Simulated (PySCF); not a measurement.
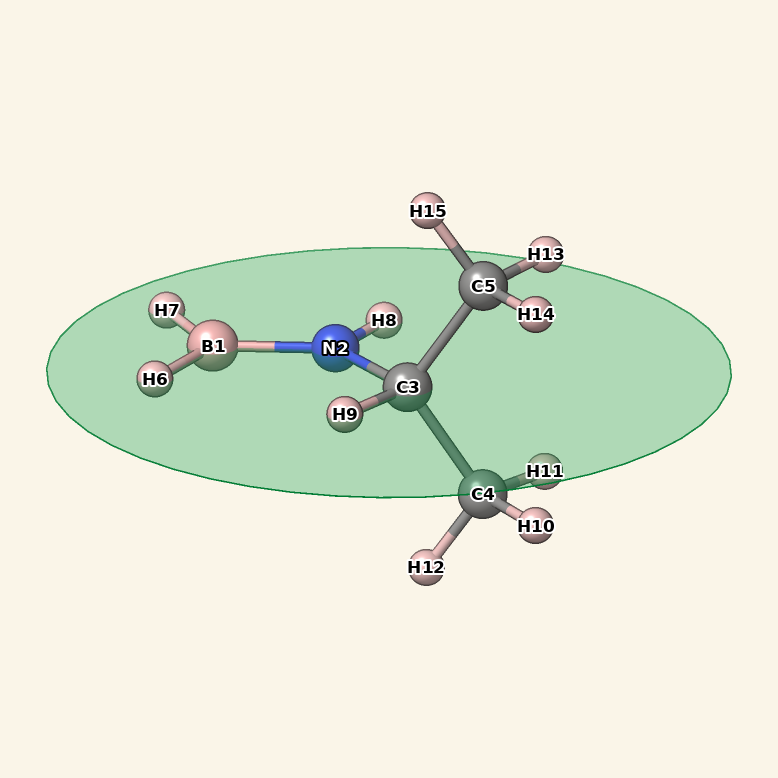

A disc through the centre of mass is drawn in. Distant atoms are faded towards the background colour. Computed geometry: PBE0-D3(BJ)/def2-SVP optimisation. No frequency run is at hand to confirm it as a minimum.

Q: Is the plane of the disc a mirror plane of the structure?

A: Yes. The reflection leaves B1, N2, C3, H6, H7, H8, H9 in place and moves C4 ↔ C5; H10 ↔ H14; H11 ↔ H13; H12 ↔ H15. The point group is Cs.

The PBE0-D3(BJ)/def2-SVP geometry optimisation behind this (15 atoms in its input) took 48 s (wall time) on one thread of Arm Neoverse V2, with a peak memory of 0.51 GiB. The host was shared with other jobs.
